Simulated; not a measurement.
# Atomic calculation, with input and output: Rn⁷⁺

System: Rn⁷⁺ (Z = 86, 79 electrons) in the configuration [Xe] 4f14 5d10 6s1. The speed of light is set to 205.554 atomic units.
Method: Dirac Kohn-Sham, LDA (Slater exchange, Perdew-Wang correlation), spin-unpolarised, spherical densities, point nucleus (the in-house radial solver).

### Input file
```
Z 86
configuration [Xe] 4f14 5d10 6s1 6p0 7s0
relativity Dirac
functional lda,pw
spin unpolarised
j_filling average
nucleus point
c 205.554
```

Energies in input and log are in hartree, lengths in bohr.

Hardware: 1 CPU thread, shared host.

### Log
```
1s1/2   1   2.0000       -3366.64663803
2s1/2   1   2.0000        -592.09554197
2p1/2   1   2.0000        -570.93898205
2p3/2   1   4.0000        -532.91576259
3s1/2   1   2.0000        -147.20861918
3p1/2   1   2.0000        -137.23127747
3p3/2   1   4.0000        -128.71885289
3d3/2   1   4.0000        -111.01702947
3d5/2   1   6.0000        -108.91919621
4s1/2   1   2.0000         -37.10245520
4p1/2   1   2.0000         -32.65903884
4p3/2   1   4.0000         -30.53591736
4d3/2   1   4.0000         -22.71052795
4d5/2   1   6.0000         -22.24263748
4f5/2   1   6.0000         -11.73528655
4f7/2   1   8.0000         -11.61560502
5s1/2   1   2.0000          -9.55412773
5p1/2   1   2.0000          -7.94328405
5p3/2   1   4.0000          -7.49071988
5d3/2   1   4.0000          -4.92228817
5d5/2   1   6.0000          -4.84582527
6s1/2   1   1.0000          -3.41567918
6p1/2   1   0.0000          -2.92162931
6p3/2   1   0.0000          -2.82476814
7s1/2   1   0.0000          -1.75455367
Etot -22532.420757231608
Ekin 24016.50823607794
Encl -54680.025792268134
Eh 8521.647085346143
Exc -390.55028638755766
err 2.7653509058262244e-09
it 14
```

### Orbitals

```csv
orbital,occupation,energy (eV),⟨r⟩ (bohr),outer maximum (bohr)
1s,2,−91611.1,0.01654,0.0106
2s,2,−16111.7,0.06908,0.0593
2p1/2,2,−15536.0,0.05757,0.0448
2p3/2,4,−14501.4,0.06149,0.0482
3s,2,−4005.8,0.1756,0.163
3p1/2,2,−3734.3,0.1663,0.153
3p3/2,4,−3502.6,0.1733,0.159
3d3/2,4,−3020.9,0.1504,0.124
3d5/2,6,−2963.8,0.1527,0.126
4s,2,−1009.6,0.3821,0.362
4p1/2,2,−888.698,0.3826,0.359
4p3/2,4,−830.925,0.3971,0.372
4d3/2,4,−617.985,0.3975,0.362
4d5/2,6,−605.253,0.4023,0.366
4f5/2,6,−319.333,0.4009,0.317
4f7/2,8,−316.077,0.4034,0.319
5s,2,−259.981,0.8189,0.768
5p1/2,2,−216.148,0.8632,0.798
5p3/2,4,−203.833,0.8967,0.828
5d3/2,4,−133.942,1.035,0.920
5d5/2,6,−131.862,1.047,0.931
6s,1,−92.945,1.737,1.65
6p1/2,0,−79.502,1.889,1.78
6p3/2,0,−76.866,1.947,1.84
7s,0,−47.744,3.115,3.12
```

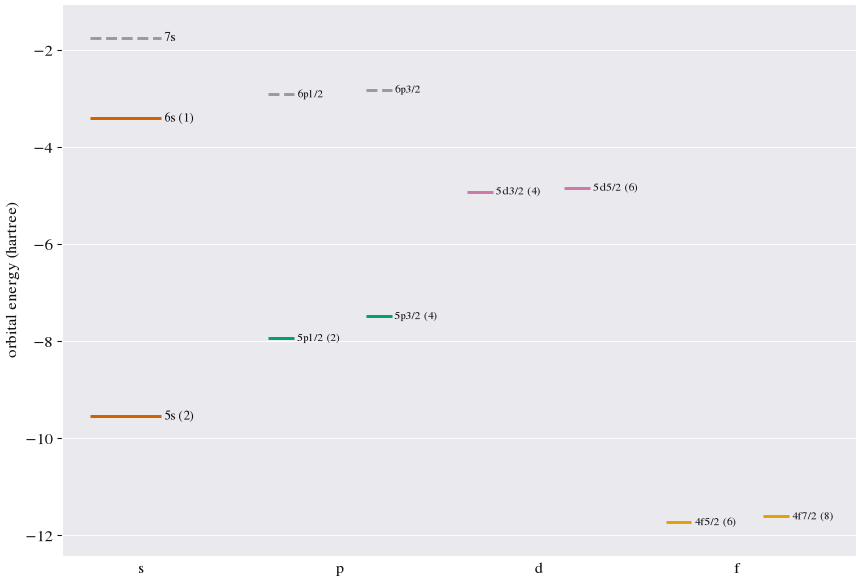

**Figure 1.** The outer levels are drawn by angular momentum (occupations in brackets, the lower j at the left of each column, empty levels dashed). The highest occupied level is 6s at −3.42 hartree. The highest 6 occupied levels, from the top down, are 6s (−3.42 hartree), 5d5/2 (−4.85 hartree), 5d3/2 (−4.92 hartree), 5p3/2 (−7.49 hartree), 5p1/2 (−7.94 hartree), 5s (−9.55 hartree). The lowest empty level drawn is 6p1/2 at −2.92 hartree. Spin-orbit splittings: 6p 0.0969 hartree, 5d 0.0765 hartree, 5p 0.453 hartree, 4f 0.120 hartree.

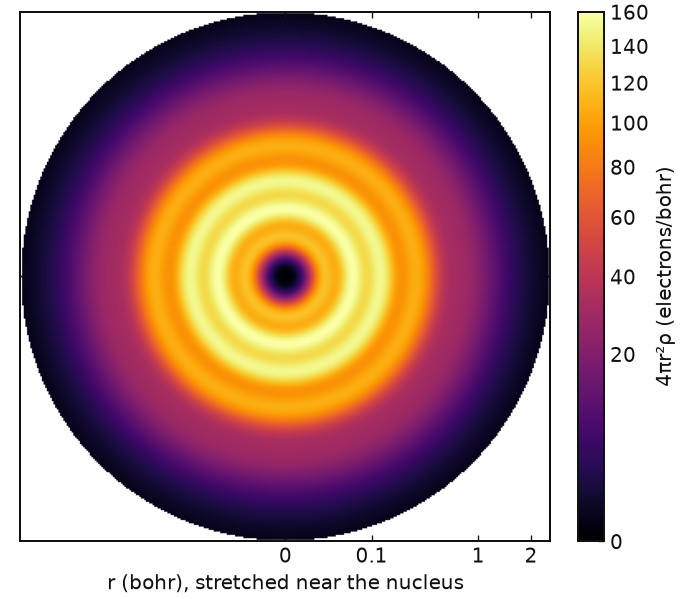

**Figure 2.** The radial density 4πr²ρ as a disc about the nucleus, with the radius drawn as r to the power 0.35. There are 4 maxima, at r = 0.0118, 0.0507, 0.133 and 0.332 bohr, parted by minima at 0.0214, 0.0873 and 0.239 bohr, inside which lie 2.0, 11.2 and 30.5 electrons. The configuration has 6 principal shells, so not every shell has a maximum of its own.

### Results in brief

- outcome: converged
- total energy: −22532.4208 hartree
- kinetic energy: 24016.5082 hartree
- electron–nucleus energy: −54680.0258 hartree
- Hartree energy: 8521.6471 hartree
- exchange–correlation energy: −390.550286 hartree
- radius at density 0.001 e/bohr³: 2.86 bohr
- SCF iterations: 14

### Remarks

The speed of light is 1.5 times its true value, so the relativistic shifts and splittings are not those of the real element.

The run behind this took 0.14 s of wall time on one thread (processor not recorded).
